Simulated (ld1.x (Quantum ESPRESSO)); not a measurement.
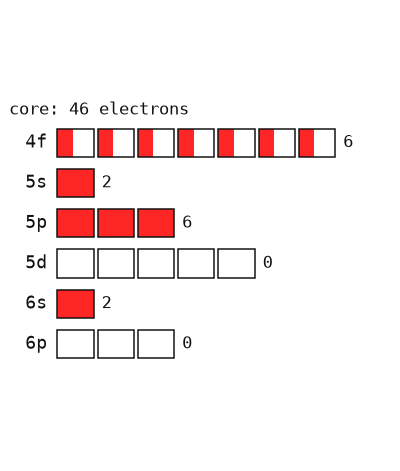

Fig. 1: The valence shells of the reference configuration: a box for each of the 2l + 1 orbitals, shaded by the share of the shell that is filled, with the electron count at the right.

## Pseudopotential generation, with input and output: Sm

Samarium (Sm, Z = 62), core [Kr] 4d10, reference valence 4f6 5s2 5p6 5d0 6s2 6p0, valence charge 16. Level asked for: ultrasoft potential, PBE, scalar-relativistic, made with ld1.x (Quantum ESPRESSO) 7.5.

Input file:
```
 &input
   title='Sm', zed=62., rel=1, dft='PBE', iswitch=3,
   config='[Xe] 4f6 5d0 6s2 6p0',
   nld=4, rlderiv=3.50, eminld=-5.0, emaxld=5.0, deld=0.02
 /
 &inputp
   pseudotype=3, tm=.true., lloc=-2, rcloc=2.30,
   nlcc=.false.,
   file_pseudopw='Sm.UPF', file_wfcaegen='ae.wfc', file_wfcncgen='nc.wfc', file_beta='beta', file_chi='chi', file_wfcusgen='us.wfc'
 /
8
5S  1  0   2.00   0.00  1.80  1.95  0.0
6S  2  0   2.00   0.00  1.80  1.95  0.0
5P  2  1   6.00   0.00  2.75  3.20  0.0
6P  3  1   0.00   0.00  2.75  3.20  0.0
5D  3  2   0.00   0.00  2.15  2.90  0.0
5D  3  2   0.00   0.50  2.15  2.90  0.0
4F  4  3   6.00   0.00  0.90  1.15  0.0
4F  4  3   0.00   4.60  0.90  1.15  0.0
 &test
   configts(1)='4f6 5s2 5p6 5d0 6s2 6p0'
 /
```

Hardware: 1 CPU thread, shared host.

Run as:
```bash
ld1.x < Sm.in > Sm.out
```

The program's output:
```
     Program LD1 v.7.5
     --------------------------- All-electron run ----------------------------

     Sm
     scalar relativistic calculation

     atomic number is 62.00
     dft =PBE   lsd =0 sic =0 latt =0  beta=0.20 tr2=1.0E-14
     Exchange-correlation= PBE
                           (   1   4   3   4   0   0   0)
     mesh =1259 r(mesh) =  99.27220 a.u. xmin = -7.00 dx = 0.01250
     1 Ry =  13.60569312 eV, c = 137.03599908

     n l     nl                  e(Ry)          e(Ha)          e(eV)
     1 0     1S 1( 2.00)     -3430.9348     -1715.4674    -46680.2466
     2 0     2S 1( 2.00)      -560.6449      -280.3224     -7627.9623
     2 1     2P 1( 6.00)      -500.0836      -250.0418     -6803.9843
     3 0     3S 1( 2.00)      -122.8350       -61.4175     -1671.2552
     3 1     3P 1( 6.00)      -103.9062       -51.9531     -1413.7157
     4 0     4S 1( 2.00)       -24.4078       -12.2039      -332.0844
     4 1     4P 1( 6.00)       -18.1886        -9.0943      -247.4685
     3 2     3D 1(10.00)       -78.2939       -39.1469     -1065.2424
     5 0     5S 1( 2.00)        -3.1802        -1.5901       -43.2685
     5 1     5P 1( 6.00)        -1.7074        -0.8537       -23.2302
     4 2     4D 1(10.00)        -9.4665        -4.7333      -128.7985
     4 3     4F 1( 6.00)        -0.1815        -0.0908        -2.4700
     5 2     5D 1( 0.00)        -0.1236        -0.0618        -1.6818
     6 0     6S 1( 2.00)        -0.2633        -0.1316        -3.5822
     6 1     6P 1( 0.00)        -0.0888        -0.0444        -1.2080

     final scf error:  7.8E-15 reached in  28 iterations

     Etot =  -20854.432852 Ry,  -10427.216426 Ha, -283739.013644 eV

     Ekin =   22293.799343 Ry,   11146.899671 Ha,  303322.592400 eV
     Encl =  -50769.955657 Ry,  -25384.977828 Ha, -690760.436536 eV
     Eh   =    8092.225354 Ry,    4046.112677 Ha,  110100.334842 eV
     Exc  =    -470.501892 Ry,    -235.250946 Ha,   -6401.504350 eV

     normalization and overlap integrals

     s(1S/1S) =  1.000000  <r> =   0.0227  <r2> =    0.0007  r(max) =   0.0144
     s(2S/2S) =  1.000000  <r> =   0.0970  <r2> =    0.0111  r(max) =   0.0819
     s(2P/2P) =  1.000000  <r> =   0.0855  <r2> =    0.0089  r(max) =   0.0662
     s(3S/3S) =  1.000000  <r> =   0.2549  <r2> =    0.0742  r(max) =   0.2341
     s(3P/3P) =  1.000000  <r> =   0.2533  <r2> =    0.0743  r(max) =   0.2283
     s(4S/4S) =  1.000000  <r> =   0.5791  <r2> =    0.3785  r(max) =   0.5408
     s(4P/4P) =  1.000000  <r> =   0.6132  <r2> =    0.4276  r(max) =   0.5615
     s(3D/3D) =  1.000000  <r> =   0.2310  <r2> =    0.0627  r(max) =   0.1869
     s(5S/5S) =  1.000000  <r> =   1.4099  <r2> =    2.2375  r(max) =   1.2654
     s(5P/5P) =  1.000000  <r> =   1.6611  <r2> =    3.1415  r(max) =   1.4339
     s(4D/4D) =  1.000000  <r> =   0.6707  <r2> =    0.5221  r(max) =   0.5903
     s(4F/4F) =  1.000000  <r> =   1.0194  <r2> =    1.4728  r(max) =   0.6129
     s(5D/5D) =  1.000000  <r> =   3.3473  <r2> =   14.1568  r(max) =   2.1660
     s(6S/6S) =  1.000000  <r> =   4.3206  <r2> =   21.2266  r(max) =   3.6615
     s(6P/6P) =  1.000000  <r> =   6.0658  <r2> =   42.3694  r(max) =   4.9425

     ------------------------ End of All-electron run ------------------------

     --------------------- Generating US pseudopotential ---------------------

      Generating local potential from pseudized AE potential:
      Matching radius rcloc =   2.3000
      Enforcing V''(0)=0 (lloc=-2)

      Local pseudo, rcloc= 2.277 Estimated cut-off energy=     6.24 Ry

      Wfc   5S  rcut= 1.818  Using Troullier-Martins method
      Wfc-us  5S rcutus= 1.960  Estimated cut-off energy=    13.79 Ry

      Wfc   6S  rcut= 1.818  Using Troullier-Martins method
      Wfc-us  6S rcutus= 1.960  Estimated cut-off energy=    25.98 Ry

      Wfc   5P  rcut= 2.781  Using Troullier-Martins method
      Wfc-us  5P rcutus= 3.231  Estimated cut-off energy=     8.45 Ry

      Wfc   6P  rcut= 2.781  Using Troullier-Martins method
      Wfc-us  6P rcutus= 3.231  Estimated cut-off energy=    15.86 Ry

      Wfc   5D  rcut= 2.166  Using Troullier-Martins method
      Wfc-us  5D rcutus= 2.924  Estimated cut-off energy=    13.24 Ry

      Wfc   5D  rcut= 2.166  Using Troullier-Martins method
      Wfc-us  5D rcutus= 2.924  Estimated cut-off energy=    16.57 Ry

      Wfc   4F  rcut= 0.903  Using Troullier-Martins method
      Wfc-us  4F rcutus= 1.159  Estimated cut-off energy=   116.71 Ry

      Wfc   4F  rcut= 0.903  Using Troullier-Martins method
      Wfc-us  4F rcutus= 1.159  Estimated cut-off energy=   196.04 Ry

       Warning: n=2, l=1 expected 0 nodes, found 1
       Setting wfc to zero for this iteration
       (This warning will only be printed once per wavefunction)

       Zero norm: self consistency problem; state:  3 (l=  1, j=0.0)

     ------------------- End of pseudopotential generation -------------------

     --------------------------- All-electron run ----------------------------

     Sm
     scalar relativistic calculation

     atomic number is 62.00
     dft =PBE   lsd =0 sic =0 latt =0  beta=0.20 tr2=1.0E-14
     Exchange-correlation= PBE
                           (   1   4   3   4   0   0   0)
     mesh =1259 r(mesh) =  99.27220 a.u. xmin = -7.00 dx = 0.01250
     1 Ry =  13.60569312 eV, c = 137.03599908

     n l     nl                  e(Ry)          e(Ha)          e(eV)
     1 0     1S 1( 2.00)     -3430.9348     -1715.4674    -46680.2466
     2 0     2S 1( 2.00)      -560.6449      -280.3224     -7627.9623
     2 1     2P 1( 6.00)      -500.0836      -250.0418     -6803.9843
     3 0     3S 1( 2.00)      -122.8350       -61.4175     -1671.2552
     3 1     3P 1( 6.00)      -103.9062       -51.9531     -1413.7157
     4 0     4S 1( 2.00)       -24.4078       -12.2039      -332.0844
     4 1     4P 1( 6.00)       -18.1886        -9.0943      -247.4685
     3 2     3D 1(10.00)       -78.2939       -39.1469     -1065.2424
     5 0     5S 1( 2.00)        -3.1802        -1.5901       -43.2685
     5 1     5P 1( 6.00)        -1.7074        -0.8537       -23.2302
     4 2     4D 1(10.00)        -9.4665        -4.7333      -128.7985
     4 3     4F 1( 6.00)        -0.1815        -0.0908        -2.4700
     5 2     5D 1( 0.00)        -0.1236        -0.0618        -1.6818
     6 0     6S 1( 2.00)        -0.2633        -0.1316        -3.5822
     6 1     6P 1( 0.00)        -0.0888        -0.0444        -1.2080

     final scf error:  7.8E-15 reached in  28 iterations

     Etot =  -20854.432852 Ry,  -10427.216426 Ha, -283739.013644 eV

     Ekin =   22293.799343 Ry,   11146.899671 Ha,  303322.592400 eV
     Encl =  -50769.955657 Ry,  -25384.977828 Ha, -690760.436536 eV
     Eh   =    8092.225354 Ry,    4046.112677 Ha,  110100.334842 eV
     Exc  =    -470.501892 Ry,    -235.250946 Ha,   -6401.504350 eV

     normalization and overlap integrals

     s(1S/1S) =  1.000000  <r> =   0.0227  <r2> =    0.0007  r(max) =   0.0144
     s(2S/2S) =  1.000000  <r> =   0.0970  <r2> =    0.0111  r(max) =   0.0819
     s(2P/2P) =  1.000000  <r> =   0.0855  <r2> =    0.0089  r(max) =   0.0662
     s(3S/3S) =  1.000000  <r> =   0.2549  <r2> =    0.0742  r(max) =   0.2341
     s(3P/3P) =  1.000000  <r> =   0.2533  <r2> =    0.0743  r(max) =   0.2283
     s(4S/4S) =  1.000000  <r> =   0.5791  <r2> =    0.3785  r(max) =   0.5408
     s(4P/4P) =  1.000000  <r> =   0.6132  <r2> =    0.4276  r(max) =   0.5615
     s(3D/3D) =  1.000000  <r> =   0.2310  <r2> =    0.0627  r(max) =   0.1869
     s(5S/5S) =  1.000000  <r> =   1.4099  <r2> =    2.2375  r(max) =   1.2654
     s(5P/5P) =  1.000000  <r> =   1.6611  <r2> =    3.1415  r(max) =   1.4339
     s(4D/4D) =  1.000000  <r> =   0.6707  <r2> =    0.5221  r(max) =   0.5903
     s(4F/4F) =  1.000000  <r> =   1.0194  <r2> =    1.4728  r(max) =   0.6129
     s(5D/5D) =  1.000000  <r> =   3.3473  <r2> =   14.1568  r(max) =   2.1660
     s(6S/6S) =  1.000000  <r> =   4.3206  <r2> =   21.2266  r(max) =   3.6615
     s(6P/6P) =  1.000000  <r> =   6.0658  <r2> =   42.3694  r(max) =   4.9425

     ------------------------ End of All-electron run ------------------------

     Computing logarithmic derivative in   3.50481

       Warning: n=4, l=3 expected 0 nodes, found 1
       Setting wfc to zero for this iteration
       (This warning will only be printed once per wavefunction)

       Zero norm: self consistency problem; state:  1 (l=  3, j=0.0)
       Zero norm: self consistency problem; state:  3 (l=  1, j=0.0)

       Warning: n=2, l=0 expected 1 nodes, found 0
       Setting wfc to zero for this iteration
       (This warning will only be printed once per wavefunction)

       Zero norm: self consistency problem; state:  5 (l=  0, j=0.0)

 %%%%%%%%%%%%%%%%%%%%%%%%%%%%%%%%%%%%%%%%%%%%%%%%%%%%%%%%%%%%%%%%%%%%%%%%%%%%%%
     Error in routine chargeps (1):
     negative rho
 %%%%%%%%%%%%%%%%%%%%%%%%%%%%%%%%%%%%%%%%%%%%%%%%%%%%%%%%%%%%%%%%%%%%%%%%%%%%%%

     stopping ...
```

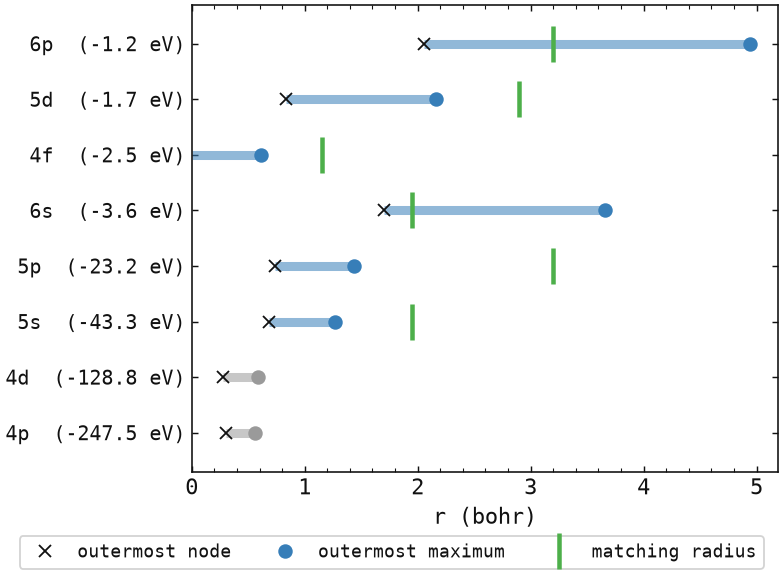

Fig. 2: Outer shells of the all-electron reference atom: each bar runs from the outermost node (or the nucleus) to the outermost maximum of u(r); the tick is the radius chosen for the pseudo-wave. Shells without a tick have no pseudo-wave of their own. Levels, nodes and maxima are from ld1.x, scalar-relativistic.

- Radii against the shells: 5s: 1.95 bohr, outside the maximum; 5p: 3.20 bohr, outside the maximum; 6s: 1.95 bohr, between node and maximum; 4f: 1.15 bohr, outside the maximum; 5d: 2.90 bohr, outside the maximum; 6p: 3.20 bohr, between node and maximum.

What the run reported:

- outcome: ended with an error
- wall time: 0.63 s

What went wrong:

The generator stopped with the message “chargeps: negative rho”. In words: the spherical valence density built from the smooth waves and the augmentation charge turned negative at some radius.
